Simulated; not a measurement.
Y₂N: single-point calculation

System: Y₂N (3 atoms in the cell).
Method: DFT PBE, scalar-relativistic, plane waves, PAW, no spin polarisation.

The structure was made by swapping elements on the sites of another compound; it need not be a known phase. It belongs to a series of runs on one base structure; here: ThCu2 type (P6/mmm, No. 191). Figures and captions count atoms from 1; the log counts them from 0 in places.

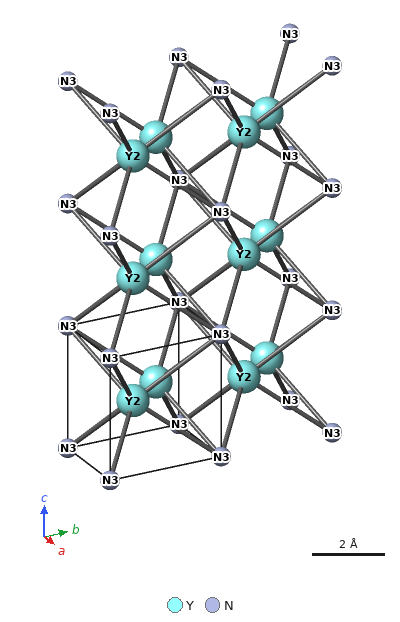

Figure 1. The input geometry (ball-and-stick view of the cell of the calculation, repeated 1 × 2 × 3, seen slightly off an axis; atoms are numbered from 1 in the order of the input).

**Input**
```yaml
crystal:
  lattice:
    - [4.4115675372, 0.0, 0.0]
    - [-2.2057837685, 3.8205295577, 0.0]
    - [0.0, 0.0, 3.4828168268]
  atoms:
    - { symbol: "Y", position: [0.3333333333, 0.6666666667, 0.5] }
    - { symbol: "Y", position: [0.6666666667, 0.3333333333, 0.5] }
    - { symbol: "N", position: [0.0, 0.0, 0.0] }
basis:
  ecutwfc: 420
kpoints:
  mp_grid: { grid: [6, 6, 6] }
hamiltonian:
  xc: pbe
scf:
  occupations: { method: gaussian, width: 0.1 }
  lower_state_search: "off"
output:
  forces: true
  stress: true
  eigenvalues: true
```

Run on 1 thread of Intel Xeon @ 2.50GHz (Skylake/Cascade Lake), 192 GiB of memory available, shared host.

Run as:
```bash
dft run input.yaml --threads 1 --pin off --max-ram 2560MiB --backend cpu --events-out ev --progress --plain --runs-dir out
```

**Log**
```
Engine: dft, x86_64-unknown-linux-gnu
Pseudopotentials: kind: paw
Pseudopotential: Y, paw, valence charge 11, recommended cutoff 420 eV (normal), Y.paw
Pseudopotential: N, paw, valence charge 5, recommended cutoff 420 eV (normal), N.paw
Functional definition: PBE
  parameter kappa = 0.804
  parameter beta = 0.06672455060314922
  exchange = pbe_x(kappa = kappa, mu = beta*pi^2/3)
  correlation = pbe_c(beta = beta)
Crystal: 3 atoms, lattice volume = 58.701 Å³
Basis set: ecut = 420 eV, 1157 PW (Γ), exchange–correlation on 60×60×48 points (8 copies of the dense FFT grid, shifted against one another)
Bands: 18, of which v1, the nominal top of the filled ones, is band 14 counted from 1 (13 counted from 0)
Symmetry: 24 space group operations
Space group: P6/mmm (ITA 191), of the structure as read, at distance tolerance 3.9e-5 Å
k-points: 28 of 216
Non-local potential: Y, projectors of the file, l = 0: 3, l = 1: 2, l = 2: 2, l = 3: 1
Non-local potential: N, projectors of the file, l = 0: 2, l = 1: 2, l = 2: 1
PAW form: soft (Blöchl's): semilocal exchange-correlation on the pseudo side does not see the compensation charge
PAW one-centre angular grid: Y, 590 points (default); XC on 64 Gauss nodes
PAW one-centre angular grid: N, 110 points (default); XC on 64 Gauss nodes
Initial density: superposition of atomic densities (neutral atoms: chi_scale 0, normalization atom), corrected by the library's trained network
Initial wavefunctions: pseudopotential atomic-orbital guess
Functional: x = pbe(κ = 0.804, μ = 0.2195149727645171), c = pbe(β = 0.06672455060314922)
SCF iter   1: F=—  HF=-8076.052171 eV  |F-HF|=—  |Δ(HF+E_count)|=         —  Δρ=1.02e-2  dr2=3.29e-2  ethr=1.77e-3  ⟨swp⟩=4.8  Hψ=2367  notcnv=0
preconditioner: auto → none  [metal: Δε(μ)=0.040 eV  Ē_g=5.405 eV  σ=0.100 eV  W_gap=0.21  n_scr=8 (ndim 8)  ℏωp=16.1 eV  f_vac=0.000  D(μ)=4.64/eV (n_scr^D=58)  sad-step TF]
SCF iter   2: F=—  HF=-8076.053866 eV  |F-HF|=—  |Δ(HF+E_count)|=   1.69e-3  Δρ=6.07e-3  dr2=1.38e-2  ethr=1.22e-4  ⟨swp⟩=1.1  Hψ=737  notcnv=0
SCF iter   3: F=—  HF=-8076.056114 eV  |F-HF|=—  |Δ(HF+E_count)|=   2.25e-3  Δρ=6.14e-4  dr2=1.94e-4  ethr=5.13e-5  ⟨swp⟩=2.7  Hψ=846  notcnv=0
SCF iter   4: F=—  HF=-8076.056170 eV  |F-HF|=—  |Δ(HF+E_count)|=   5.61e-5  Δρ=1.86e-4  dr2=2.49e-5  ethr=7.19e-7  ⟨swp⟩=2.6  Hψ=855  notcnv=0
SCF iter   5: F=—  HF=-8076.056129 eV  |F-HF|=—  |Δ(HF+E_count)|=   4.12e-5  Δρ=6.81e-5  dr2=4.35e-6  ethr=9.23e-8  ⟨swp⟩=2.9  Hψ=896  notcnv=0
SCF iter   6: F=—  HF=-8076.056128 eV  |F-HF|=—  |Δ(HF+E_count)|=   9.67e-7  Δρ=1.26e-5  dr2=1.41e-7  ethr=1.61e-8  ⟨swp⟩=1.7  Hψ=686  notcnv=0
SCF iter   7: F=-8076.056128 eV  HF=-8076.056128 eV  |F-HF|=5.36e-10  |Δ(HF+E_count)|=   1.67e-8  Δρ=1.68e-6  dr2=1.99e-9  ethr=3.70e-10  ⟨swp⟩=4.7  Hψ=1602  notcnv=0
SCF 1 converged in 7 iterations: F = -8076.056128 eV  dr2 = 1.99e-9
  greatest PAW one-centre occupation: 0.992 electrons in one spin orbital (limit 2), on the Y atom at site 1 (counted from 0), in its partial waves of l = 0
SCF converged after 7 iterations
Free energy (F): -8076.056128 eV
Harris-Foulkes:  -8076.056128 eV  (|F-HF|=5.36e-10)
Internal energy: -8076.032745 eV  (E = F + TS)
E sigma→0 (E₀):  -8076.044436 eV
Entropy (-TS):   -0.023383 eV (-7.794 meV/atom)
Fermi energy:    11.945744 eV
--- Per-component energies (eV) ---
  E_band       = -171.517215
  E_kinetic    = 745.583988
  E_local      = -1257.882781  (includes V_loc(G=0)·N_el)
  E_nonlocal   = 148.956535
  E_hartree    = 396.632790
  E_xc         = -408.078361
  E_vxc        = -476.626560  (∫ρ·V_xc dr)
  E_paw        = -5777.491079  (= ΣΔE_a)
  E_vpaw       = -124.814555  (= ΣTr[D̂ρ^β])
  E_aug_tail   = 0.000084  (compensation charges beyond the density's cutoff)
  E_ewald      = -1923.753922
  E_smearing   = -0.023383  (= −TS)
  E_closure    = -0.000000  (closes the sum)
  Σ components = -8076.056128   (vs F -8076.056128, Δ=0.00e0)
--- Forces (eV/Å), atoms counted from 1 ---
  atom   1  Y      0.00000000    -0.00000000    -0.00000000
  atom   2  Y      0.00000000     0.00000000     0.00000000
  atom   3  N     -0.00000000     0.00000000     0.00000000
  max |Σ_I F_I| component: 1.85e-17 eV/Å
--- Stress (GPa, compression-positive) ---
        8.366194      -0.000000      -0.000000
       -0.000000       8.366194      -0.000000
       -0.000000      -0.000000     -17.007573
  P = ⅓ Tr σ = -0.0917 GPa (-0.917 kbar)
--- Band table (eV; the first three rows and the last of 28) ---
  k-point 0: bands = ["-31.5931", "-30.3984", "-12.6607", "-12.6607", "-11.1785", "-10.2686", "-9.9599", "-9.9599", "-1.2104", "9.3878", "9.3878", "9.8613", "10.9247", "11.3630", "13.3715", "13.3715", "14.0723", "14.7432"]
  k-point 1: bands = ["-31.5846", "-30.3917", "-12.6488", "-12.6488", "-11.3007", "-10.3487", "-9.9510", "-9.9510", "-1.0877", "9.4595", "9.4595", "9.5472", "10.5888", "12.4736", "12.4736", "12.6321", "14.7333", "14.7333"]
  k-point 2: bands = ["-31.5676", "-30.3782", "-12.6248", "-12.6248", "-11.5356", "-10.5056", "-9.9330", "-9.9330", "-0.8360", "8.3164", "9.6178", "9.6178", "11.3662", "11.3662", "12.4914", "13.6553", "13.9216", "13.9216"]
  k-point 27: bands = ["-30.9965", "-30.9965", "-12.9916", "-11.2441", "-11.2441", "-11.1256", "-11.1256", "-9.3639", "-0.8442", "7.9244", "8.8572", "8.8572", "10.7755", "12.4732", "13.0546", "13.0546", "14.8253", "14.8253"]
```

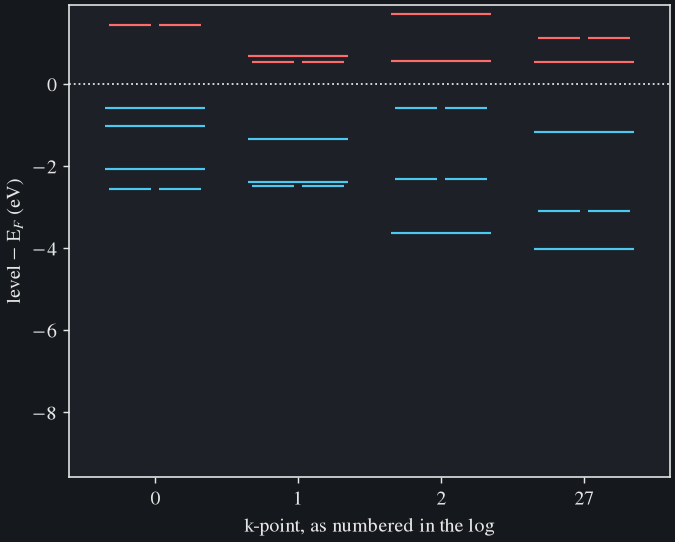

Figure 2. Kohn–Sham levels near the Fermi level (dotted) at the few k-points that the log prints; levels within 0.02 eV of each other stand side by side. The system is metallic on the full mesh.

**Summary**

| quantity | value |
| --- | --- |
| outcome | converged |
| space group (tolerance 0.01 Å) | P6/mmm (191) |
| electrons treated | 27 |
| free energy | −8076.0561 eV |
| Fermi energy | 11.946 eV |
| gap on the k-point mesh | none (metallic) |
| pressure | −0.09 GPa |
| largest force (length of the vector) | under 0.001 eV/Å |
| wall time | 3.4 s |
| peak memory | 0.38 GiB |

The cell holds an odd number of electrons but the run has no spin polarisation, so it comes out as a metal.
